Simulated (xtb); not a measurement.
Geometry relaxation, with input and output: WHSO2F (part 1 of 4)

- system: WHSO2F
- method: GFN2-xTB (xtb 6.7.1)

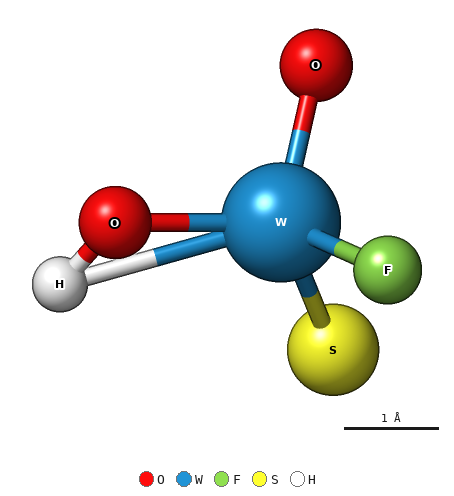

The structure as given in the input (ball-and-stick view, seen at a tilt). Sticks mark near contacts. Bond lengths as drawn: F–W 2.00 Å, H–O 0.95 Å, H–W 2.45 Å, O–W 1.79 to 1.84 Å and S–W 2.17 Å.

## The input (struc.tmol)
```
$coord
      1.740777911483     -2.375555814006     -2.504869772714  o
      0.596246386842     -0.362657340577     -0.034204042856  w
     -1.609290767731      1.872605205937     -1.527522318319  o
      3.463263274079      1.572819053526      1.501727556718  f
     -0.904763073948     -2.716424612366      2.972425810469  s
     -3.255884729163      2.089054436251     -0.821331665546  h
$end
```

## File xtb.inp
```
$chrg 0
$spin 0
$end
```

Run as:
```bash
xtb struc.tmol -o tight --input xtb.inp > out.txt 2> xtb.err
```

## What the program printed
```
* xtb version 6.7.1
   ID    Z sym.   atoms
    1    8 o      1, 3
    2   74 w      2
    3    9 f      4
    4   16 s      5
    5    1 h      6

           -------------------------------------------------
          |                Calculation Setup                |
           -------------------------------------------------

          program call               : xtb struc.tmol -o tight --input xtb.inp
          coordinate file            : struc.tmol
          omp threads                :                     1

           -------------------------------------------------
          |                 G F N 2 - x T B                 |
           -------------------------------------------------

      * Hamiltonian:
        H0-scaling (s, p, d)           1.850000    2.230000    2.230000
        zeta-weighting                 0.500000
      * Dispersion:
        s8                             2.700000
        a1                             0.520000
        a2                             5.000000
        s9                             5.000000
      * Repulsion:
        kExp                           1.500000    1.000000
        rExp                           1.000000
      * Coulomb:
        alpha                          2.000000
        third order                    shell-resolved
        anisotropic                    true
        a3                             3.000000
        a5                             4.000000
        cn-shift                       1.200000
        cn-exp                         4.000000
        max-rad                        5.000000

          ...................................................
          :                      SETUP                      :
          :.................................................:
          :  # basis functions                  33          :
          :  # atomic orbitals                  31          :
          :  # shells                           13          :
          :  # electrons                        32          :
          :  max. iterations                   250          :
          :  Hamiltonian                  GFN2-xTB          :
          :  restarted?                      false          :
          :  GBSA solvation                  false          :
          :  PC potential                    false          :
          :  electronic temp.          300.0000000     K    :
          :  accuracy                    1.0000000          :
          :  -> integral cutoff          0.2500000E+02      :
          :  -> integral neglect         0.1000000E-07      :
          :  -> SCF convergence          0.1000000E-05 Eh   :
          :  -> wf. convergence          0.1000000E-03 e    :
          :  Broyden damping             0.4000000          :
          :  net charge                          0          :
          :  unpaired electrons                  0          :
          ...................................................

 iter      E             dE          RMSdq      gap      omega  full diag
   1     -8.3134411 -0.831344E+01  0.295E+01    0.95       0.0  T
   2     -9.8117946 -0.149835E+01  0.409E+01   10.13       1.0  T
   3    -14.5876322 -0.477584E+01  0.232E+01    8.76       1.0  T
   4    -16.6853840 -0.209775E+01  0.180E+01    6.15       1.0  T
   5    -17.1084571 -0.423073E+00  0.166E+01    5.65       1.0  T
   6    -17.6889451 -0.580488E+00  0.145E+01    4.93       1.0  T
   7    -18.3398042 -0.650859E+00  0.106E+01    3.41       1.0  T
   8    -19.1326639 -0.792860E+00  0.504E+00    2.10       1.0  T
   9    -19.1303101  0.235381E-02  0.535E+00    2.06       1.0  T
  10    -19.1338781 -0.356801E-02  0.460E+00    2.23       1.0  T
  11    -19.1799617 -0.460836E-01  0.282E+00    2.93       1.0  T
  12    -19.1818589 -0.189717E-02  0.367E+00    1.93       1.0  T
  13    -19.2038531 -0.219942E-01  0.264E+00    2.12       1.0  T
  14    -19.1785062  0.253469E-01  0.342E+00    2.26       1.0  T
  15    -19.2085579 -0.300517E-01  0.206E+00    2.73       1.0  T
  16    -19.2196944 -0.111365E-01  0.801E-01    2.80       1.0  T
  17    -19.2149195  0.477485E-02  0.107E+00    2.84       1.0  T
  18    -19.2219018 -0.698228E-02  0.178E-01    2.67       1.0  T
  19    -19.2219957 -0.938585E-04  0.107E-01    2.66       1.0  T
  20    -19.2220179 -0.222565E-04  0.430E-02    2.66       1.0  T
  21    -19.2220186 -0.714055E-06  0.294E-02    2.66       1.4  T
  22    -19.2220152  0.344713E-05  0.336E-02    2.66       1.2  T
  23    -19.2220201 -0.494402E-05  0.875E-03    2.67       4.7  T
  24    -19.2220203 -0.166401E-06  0.245E-03    2.67      16.7  T
  25    -19.2220203 -0.619274E-08  0.468E-04    2.67      87.3  T
  26    -19.2220203 -0.213074E-09  0.122E-04    2.67     335.6  T

   *** convergence criteria satisfied after 26 iterations ***

         #    Occupation            Energy/Eh            Energy/eV
      -------------------------------------------------------------
         1        2.0000           -0.9101841             -24.7674
       ...           ...                  ...                  ...
        10        2.0000           -0.5390564             -14.6685
        11        2.0000           -0.4705017             -12.8030
        12        2.0000           -0.4643740             -12.6363
        13        2.0000           -0.4632679             -12.6062
        14        2.0000           -0.4344239             -11.8213
        15        2.0000           -0.4231338             -11.5141
        16        2.0000           -0.4125917             -11.2272 (HOMO)
        17                         -0.3146349              -8.5617 (LUMO)
        18                         -0.3016832              -8.2092
        19                         -0.2618694              -7.1258
        20                         -0.2438735              -6.6361
        21                         -0.2334507              -6.3525
       ...                                ...                  ...
        31                          0.9100720              24.7643
      -------------------------------------------------------------
                  HL-Gap            0.0979568 Eh            2.6655 eV
             Fermi-level           -0.3636133 Eh           -9.8944 eV

 SCC (total)                   0 d,  0 h,  0 min,  0.023 sec
 SCC setup                      ...        0 min,  0.000 sec (  2.121%)
 Dispersion                     ...        0 min,  0.000 sec (  0.147%)
 classical contributions        ...        0 min,  0.000 sec (  0.058%)
 integral evaluation            ...        0 min,  0.002 sec ( 10.751%)
 iterations                     ...        0 min,  0.016 sec ( 69.634%)
 molecular gradient             ...        0 min,  0.004 sec ( 16.088%)
 printout                       ...        0 min,  0.000 sec (  1.144%)

         :::::::::::::::::::::::::::::::::::::::::::::::::::::
         ::                     SUMMARY                     ::
         :::::::::::::::::::::::::::::::::::::::::::::::::::::
         :: total energy             -19.168512227835 Eh    ::
         :: gradient norm              0.105549794290 Eh/a0 ::
         :: HOMO-LUMO gap              2.665541475938 eV    ::
         ::.................................................::
         :: SCC energy               -19.222017834639 Eh    ::
         :: -> isotropic ES           -0.042829097932 Eh    ::
         :: -> anisotropic ES         -0.001989807229 Eh    ::
         :: -> anisotropic XC          0.000466797287 Eh    ::
         :: -> dispersion             -0.004402976856 Eh    ::
         :: repulsion energy           0.053505606804 Eh    ::
         :: add. restraining           0.000000000000 Eh    ::
         :: total charge              -0.000000000000 e     ::
         :::::::::::::::::::::::::::::::::::::::::::::::::::::

      -----------------------------------------------------------
     |                   =====================                   |
     |                        A N C O P T                        |
     |                   =====================                   |
     |               Approximate Normal Coordinate               |
     |                Rational Function Optimizer                |
      -----------------------------------------------------------
      -----------------------------------------------------------
     |                   =====================                   |
     |                        A N C O P T                        |
     |                   =====================                   |
     |               Approximate Normal Coordinate               |
     |                Rational Function Optimizer                |
      -----------------------------------------------------------

          ...................................................
          :                      SETUP                      :
          :.................................................:
          :   optimization level             tight          :
          :   max. optcycles                   200          :
          :   ANC micro-cycles                  20          :
          :   degrees of freedom                12          :
          :.................................................:
          :   RF solver                   davidson          :
          :   write xtbopt.log                true          :
          :   linear?                        false          :
          :   energy convergence         0.1000000E-05 Eh   :
          :   grad. convergence          0.8000000E-03 Eh/α :
          :   maxmium RF displ.          1.0000000          :
          :   Hlow (freq-cutoff)         0.1000000E-01      :
          :   Hmax (freq-cutoff)         5.0000000          :
          :   S6 in model hess.         20.0000000          :
          ...................................................

generating ANC from exact Hessian ...
Using Lindh-Hessian (1995)
 Shifting diagonal of input Hessian by    5.9396157357163217E-003
 Lowest  eigenvalues of input Hessian
    0.000000    0.000000    0.000000    0.000000    0.000000    0.000000
    0.010000    0.011490    0.015723    0.021402    0.024313    0.041033
    0.116660    0.157395    0.379205    0.688443    0.885324    1.354315
 Highest eigenvalues
    0.116660    0.157395    0.379205    0.688443    0.885324    1.354315

........................................................................
.............................. CYCLE    1 ..............................
........................................................................

 iter      E             dE          RMSdq      gap      omega  full diag
   1    -19.2220203 -0.192220E+02  0.212E-04    2.67       0.0  T
   2    -19.2220203  0.250384E-08  0.111E-03    2.67      36.9  T
   3    -19.2220203 -0.253608E-08  0.122E-04    2.67     333.7  T
   4    -19.2220203 -0.155520E-09  0.400E-05    2.67    1021.2  T
     SCC iter.                  ...        0 min,  0.001 sec
     gradient                   ...        0 min,  0.002 sec
 * total energy  :   -19.1685122 Eh     change       -0.1385914E-10 Eh
   gradient norm :     0.1055493 Eh/α   predicted     0.0000000E+00 (-100.00%)
   displ. norm   :     0.3189650 α      lambda       -0.1912454E-01
   maximum displ.:     0.1945787 α      in ANC's #1, #9, #11, ...

........................................................................
.............................. CYCLE    2 ..............................
........................................................................

 iter      E             dE          RMSdq      gap      omega  full diag
   1    -19.2294831 -0.192295E+02  0.168E+00    2.82       0.0  T
   2    -19.1706225  0.588606E-01  0.665E+00    2.34       1.0  T
   3    -19.2315468 -0.609242E-01  0.145E+00    2.60       1.0  T
   4    -19.2344241 -0.287728E-02  0.668E-01    2.66       1.0  T
   5    -19.2340402  0.383852E-03  0.480E-01    2.70       1.0  T
   6    -19.2343046 -0.264439E-03  0.391E-01    2.60       1.0  T
   7    -19.2343595 -0.548440E-04  0.391E-01    2.61       1.0  T
   8    -19.2347649 -0.405451E-03  0.722E-02    2.63       1.0  T
   9    -19.2347774 -0.124974E-04  0.676E-02    2.64       1.0  T
  10    -19.2347831 -0.567848E-05  0.214E-02    2.64       1.9  T
  11    -19.2347828  0.317462E-06  0.167E-02    2.64       2.4  T
  12    -19.2347834 -0.651267E-06  0.134E-02    2.64       3.0  T
  13    -19.2347833  0.135204E-06  0.113E-02    2.64       3.6  T
  14    -19.2347839 -0.636512E-06  0.533E-03    2.64       7.7  T
  15    -19.2347841 -0.108107E-06  0.187E-03    2.64      21.8  T
  16    -19.2347841 -0.176199E-07  0.252E-04    2.64     162.3  T
  17    -19.2347841 -0.563283E-10  0.407E-05    2.64    1002.2  T
     SCC iter.                  ...        0 min,  0.003 sec
     gradient                   ...        0 min,  0.002 sec
 * total energy  :   -19.1817811 Eh     change       -0.1326891E-01 Eh
   gradient norm :     0.0450511 Eh/α   predicted    -0.1053512E-01 ( -20.60%)
   displ. norm   :     0.3711282 α      lambda       -0.1367695E-01
   maximum displ.:     0.2528190 α      in ANC's #8, #6, #9, ...

........................................................................
.............................. CYCLE    3 ..............................
........................................................................

 iter      E             dE          RMSdq      gap      omega  full diag
   1    -19.2579476 -0.192579E+02  0.168E+00    3.12       0.0  T
   2    -19.1978403  0.601073E-01  0.619E+00    2.62       1.0  T
   3    -19.2617376 -0.638973E-01  0.144E+00    2.91       1.0  T
   4    -19.2651271 -0.338950E-02  0.355E-01    2.99       1.0  T
   5    -19.2645663  0.560825E-03  0.462E-01    3.04       1.0  T
   6    -19.2650366 -0.470352E-03  0.258E-01    2.97       1.0  T
   7    -19.2649709  0.656867E-04  0.309E-01    2.98       1.0  T
   8    -19.2651511 -0.180131E-03  0.100E-01    2.98       1.0  T
   9    -19.2651939 -0.428254E-04  0.814E-02    2.99       1.0  T
  10    -19.2651817  0.121540E-04  0.645E-02    2.98       1.0  T
  11    -19.2651904 -0.868070E-05  0.534E-02    2.98       1.0  T
  12    -19.2651973 -0.690063E-05  0.276E-02    2.98       1.5  T
  13    -19.2651988 -0.150114E-05  0.169E-02    2.98       2.4  T
  14    -19.2652006 -0.178500E-05  0.177E-03    2.98      23.1  T
  15    -19.2652006 -0.264658E-08  0.644E-04    2.98      63.4  T
  16    -19.2652006 -0.180746E-08  0.988E-05    2.98     413.4  T
     SCC iter.                  ...        0 min,  0.003 sec
     gradient                   ...        0 min,  0.002 sec
 * total energy  :   -19.1826252 Eh     change       -0.8440819E-03 Eh
   gradient norm :     0.0839147 Eh/α   predicted    -0.7780378E-02 ( 821.76%)
   displ. norm   :     0.1454844 α      lambda       -0.9175975E-02
   maximum displ.:     0.1111356 α      in ANC's #8, #11, #1, ...

........................................................................
.............................. CYCLE    4 ..............................
........................................................................

 iter      E             dE          RMSdq      gap      omega  full diag
   1    -19.2485230 -0.192485E+02  0.468E-01    2.78       0.0  T
   2    -19.2404336  0.808934E-02  0.160E+00    2.91       1.0  T
   3    -19.2490192 -0.858553E-02  0.597E-01    2.83       1.0  T
   4    -19.2495672 -0.548028E-03  0.176E-01    2.80       1.0  T
   5    -19.2494651  0.102100E-03  0.266E-01    2.78       1.0  T
   6    -19.2495629 -0.978294E-04  0.130E-01    2.80       1.0  T
   7    -19.2495521  0.108046E-04  0.140E-01    2.80       1.0  T
   8    -19.2495753 -0.232041E-04  0.587E-02    2.80       1.0  T
   9    -19.2495789 -0.358050E-05  0.556E-02    2.80       1.0  T
  10    -19.2495766  0.235308E-05  0.418E-02    2.81       1.0  T
  11    -19.2495828 -0.618899E-05  0.167E-02    2.80       2.4  T
  12    -19.2495841 -0.137177E-05  0.102E-02    2.80       4.0  T
  13    -19.2495843 -0.174656E-06  0.296E-03    2.80      13.8  T
  14    -19.2495843 -0.741144E-08  0.102E-03    2.80      40.1  T
  15    -19.2495843 -0.415213E-09  0.289E-04    2.80     141.0  T
  16    -19.2495843 -0.492296E-09  0.427E-05    2.80     957.1  T
     SCC iter.                  ...        0 min,  0.003 sec
     gradient                   ...        0 min,  0.002 sec
 * total energy  :   -19.1867596 Eh     change       -0.4134339E-02 Eh
   gradient norm :     0.0142032 Eh/α   predicted    -0.4685096E-02 (  13.32%)
   displ. norm   :     0.1644388 α      lambda       -0.7609005E-03
   maximum displ.:     0.1429072 α      in ANC's #1, #2, #7, ...

........................................................................
.............................. CYCLE    5 ..............................
........................................................................
```

Cost: the xtb run behind this (6 atoms in its input) took 0.21 s of wall time on one thread of Intel Xeon at 2.7 GHz. The host was shared, so the time is rough.
